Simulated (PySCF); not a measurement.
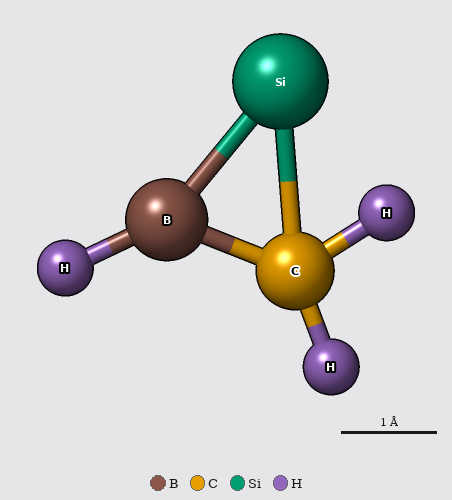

Fig. 1: The structure as given in the input (ball-and-stick view, seen on its broad side). Bond lengths as drawn: B–C 1.46 Å, B–H 1.18 Å, B–Si 1.89 Å, C–H 1.09 to 1.14 Å and C–Si 2.01 Å.

## Run report: CH₃BSi, single-point calculation

System: CH₃BSi.
Method: RKS B3LYP-D4/def2-TZVPP, density fitting (PySCF 2.14.0).

The geometry comes from this level: PBE0-D4/def2-TZVP.

Input file:
```python
import json, numpy as np
from pyscf import gto, scf, dft, mp, cc
EV, BOHR = 27.211386245988, 0.529177210903
mol = gto.M(atom="""
B -0.000880 -0.194834 0.954754
C -0.185651 -0.145640 -0.491416
Si 1.013670 1.260432 0.305042
H -0.762626 -0.760840 -1.179397
H 0.288740 0.615579 -1.197303
H -0.424128 -0.915450 1.790931
""", basis="def2-tzvpp", charge=0, spin=0, max_memory=4335, verbose=0)
def mean_field(mol, dm=None):
    mf = dft.RKS(mol, xc="b3lypg").density_fit()
    mf.conv_tol = 1e-9; mf.grids.level = 4
    mf.kernel(dm0=dm)
    if not mf.converged: mf = mf.newton().run(mf.mo_coeff, mf.mo_occ)
    assert mf.converged
    return mf
def d4(mol):
    from pyscf.dispersion.dftd4 import DFTD4Dispersion
    real = gto.M(atom=[(mol.atom_pure_symbol(i), mol.atom_coord(i)) for i in range(6)], unit='B', charge=mol.charge, spin=None, basis='def2-svp', verbose=0)
    r = DFTD4Dispersion(real, xc="b3lyp", atm=True).get_dispersion(grad=True); return r["energy"], r["gradient"]
def energy_and_gradient(mol, dm=None):
    mf = mean_field(mol, dm); e, g = d4(mol)
    return mf, (mf.e_tot + e) * EV, (mf.nuc_grad_method().kernel()[:6] + g) * EV / BOHR
out = {}
mf = mean_field(mol); e = d4(mol)[0]
out.update(energy=(mf.e_tot + e) * EV, converged=True, dispersion=e * EV)
out['s2'] = mf.spin_square()[0]; out['nelec'] = mol.nelec
print(f"Total energy {out['energy']:.6f} eV, <S^2> {out['s2']:.4f}")
json.dump(out, open("out.json", "w"), default=float)
```

Machine: 2 threads of Oxide Virtual Turin-like, 27 GiB of memory available, shared host.

Run as:
```bash
OMP_NUM_THREADS=2 python run.py
```

The program's output:
```
Total energy -9638.704811 eV, <S^2> 0.0000
```

Summary:

| quantity | value |
| --- | --- |
| outcome | converged |
| total energy | −9638.7048 eV |
| dispersion energy | −0.1720 eV |
| wall time | 5.8 s (CPU time 10 s) |
| peak memory | 0.54 GiB |
